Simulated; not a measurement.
# Neighbours in SiS₂, shell by shell

SiS₂ (space group Fm3̄m, No. 225), with a = 5.840 Å. This is the relaxed structure, by PBEsol.

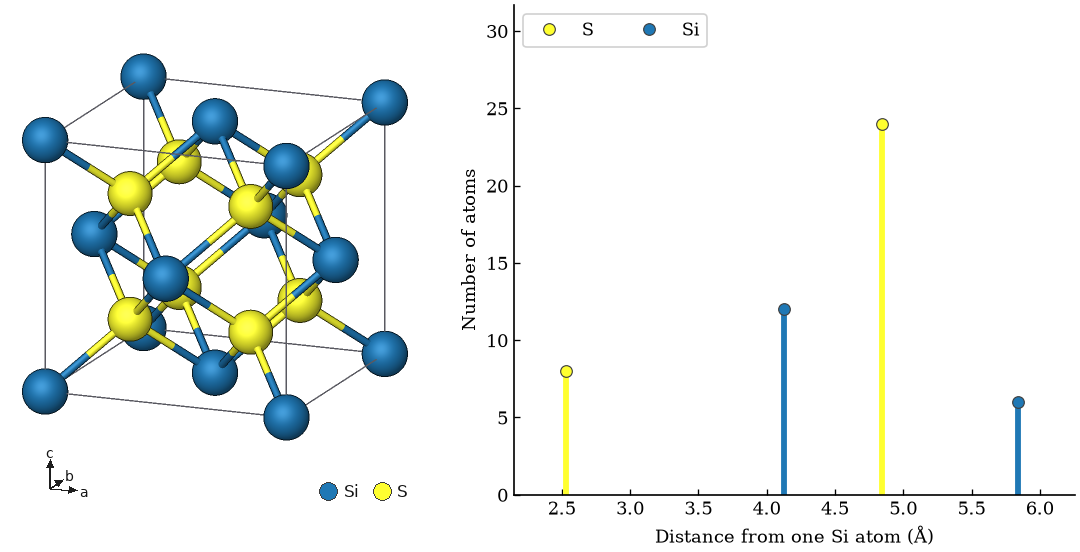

Counting outward from one Si, the atoms come in shells: 8 S at 2.53 Å, 12 Si at 4.13 Å, 24 S at 4.84 Å and 6 Si at 5.84 Å. A pair distribution function has its peaks at these distances, each broadened by the atoms' motion. The nearest other Si atoms lie 4.13 Å away, 1.63 times as far as the first shell.

| distance (Å) | element | atoms |
| --- | --- | --- |
| 2.529 | S | 8 |
| 4.130 | Si | 12 |
| 4.842 | S | 24 |
| 5.840 | Si | 6 |

This arrangement was built for the calculation; it isn't taken from a measured crystal.

Run time: 0.68 s on 4 threads of AMD EPYC 9R45 (Zen 5), shared host (cell relaxation, PBEsol, SiS2, 3 atoms, k-mesh 12×12×12, cutoff 420 eV).
